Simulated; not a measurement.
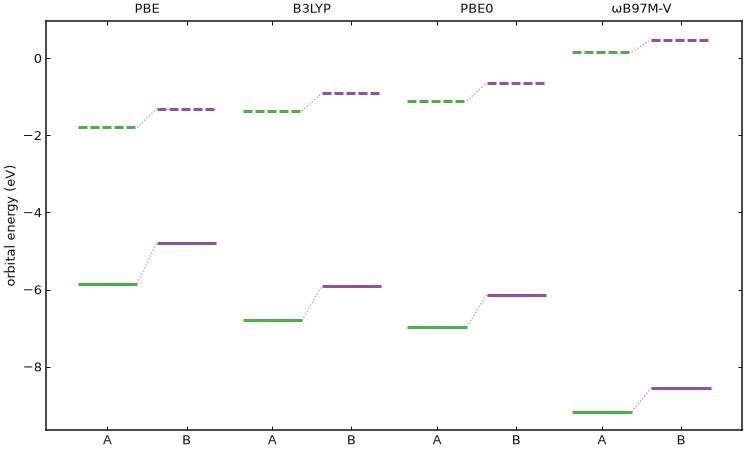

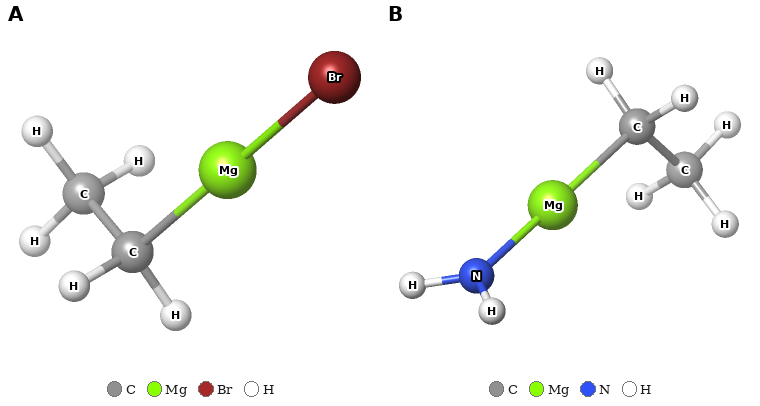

One change: A, C₂H₅BrMg (SMILES C[CH2][Mg][Br]), becomes B, C₂H₇MgN (SMILES C[CH2][Mg][NH2]). Br on Mg is replaced by NH₂. HOMO (solid) and LUMO (dashed) computed in def2-TZVPP at PBE0-D4/def2-TZVP geometries, both minima by their frequencies, gas phase. Empty levels above zero depend strongly on the basis.

What does the change do to HOMO and LUMO?

PBE: the HOMO rises by 1.06 eV, the LUMO rises by 0.49 eV, and the separation goes from 4.05 to 3.47 eV. B3LYP: the HOMO rises by 0.89 eV, the LUMO rises by 0.47 eV, and the separation goes from 5.42 to 5.00 eV. PBE0: the HOMO rises by 0.84 eV, the LUMO rises by 0.48 eV, and the separation goes from 5.86 to 5.49 eV. ωB97M-V: the HOMO rises by 0.62 eV, the LUMO rises by 0.33 eV, and the separation goes from 9.32 to 9.03 eV.

Do the functionals agree on the effect?

They agree on the direction for both levels; the HOMO shift lies between 0.62 and 1.06 eV and the LUMO shift between 0.33 and 0.49 eV, while the separations themselves differ by up to 5.6 eV between functionals.

Note: one conformer of each flexible molecule.
